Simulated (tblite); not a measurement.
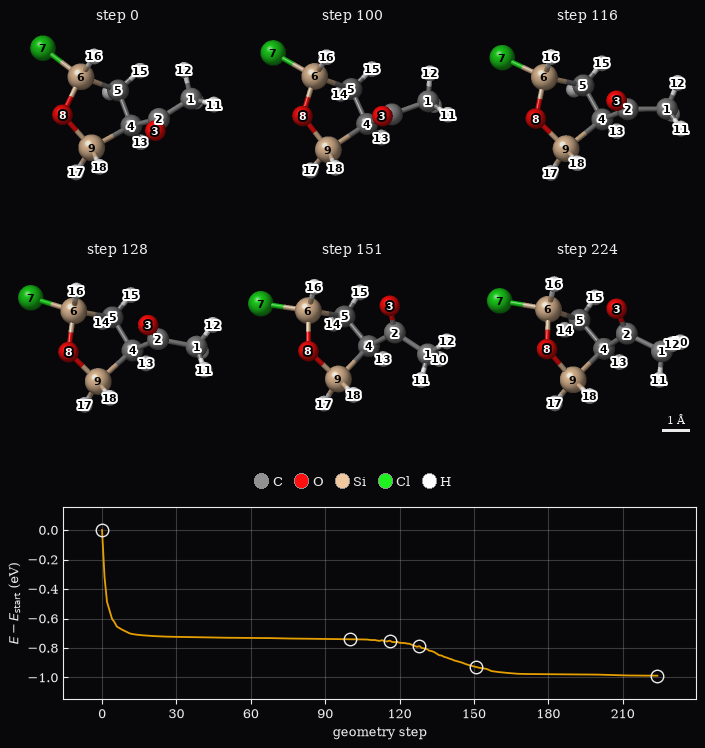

Frames of a relaxation of C₄H₉ClO₂Si₂, marked on the history of the run. Style: ball-and-stick. Shown at a tilt.

Theory: GFN2-xTB geometry optimisation, gas phase in tblite. 

Describe the path.

Answer. The energy falls by 0.988 eV in 224 geometry steps. O3 moves most after the best rigid fit: 2.26 Å. Largest moves by element: O 2.26 Å, H 2.06 Å, Cl 0.94 Å, C 0.80 Å, Si 0.44 Å. Among the contacts that change: O3–Si6 3.822 → 2.712 Å, O8–Si9 1.719 → 1.618 Å, Si6–Cl7 2.088 → 2.018 Å, C4–Si9 1.877 → 1.943 Å. Among the angles between lasting bonds that change: C5–Si6–H16 109.9° → 126.9°, Si6–O8–Si9 105.9° → 119.7°, C4–Si9–O8 106.8° → 96.7°. Groups turn about C1–C2 by about 110°, C2–C4 by about 90°. Cost: 4.1 s on 1 thread of Arm Neoverse N1, with other jobs on the host. From step 0 to 100: O3 moves most (0.63 Å), energy −0.740 eV. From step 100 to 116: O and H atoms move most (0.60 Å), energy −0.010 eV. From step 116 to 128: O3 moves most (0.39 Å), energy −0.037 eV. From step 128 to 151: O3 moves most (0.90 Å), energy −0.143 eV. From step 151 to 224: H10 moves most (0.70 Å), energy −0.058 eV.

| step | E − E(0), eV |
| --- | --- |
| 0 | 0.0000 |
| 1 | -0.3180 |
| 2 | -0.4868 |
| 3 | -0.5434 |
| 4 | -0.6010 |
| 5 | -0.6250 |
| 6 | -0.6551 |
| 7 | -0.6652 |
| 8 | -0.6749 |
| 9 | -0.6835 |
| 10 | -0.6927 |
| 21 | -0.7194 |
| 33 | -0.7253 |
| 44 | -0.7287 |
| 55 | -0.7309 |
| 66 | -0.7323 |
| 78 | -0.7362 |
| 89 | -0.7380 |
| 100 | -0.7402 |
| 111 | -0.7496 |
| 123 | -0.7699 |
| 134 | -0.8281 |
| 145 | -0.8982 |
| 156 | -0.9484 |
| 168 | -0.9753 |
| 179 | -0.9778 |
| 190 | -0.9789 |
| 201 | -0.9811 |
| 213 | -0.9867 |
| 224 | -0.9878 |
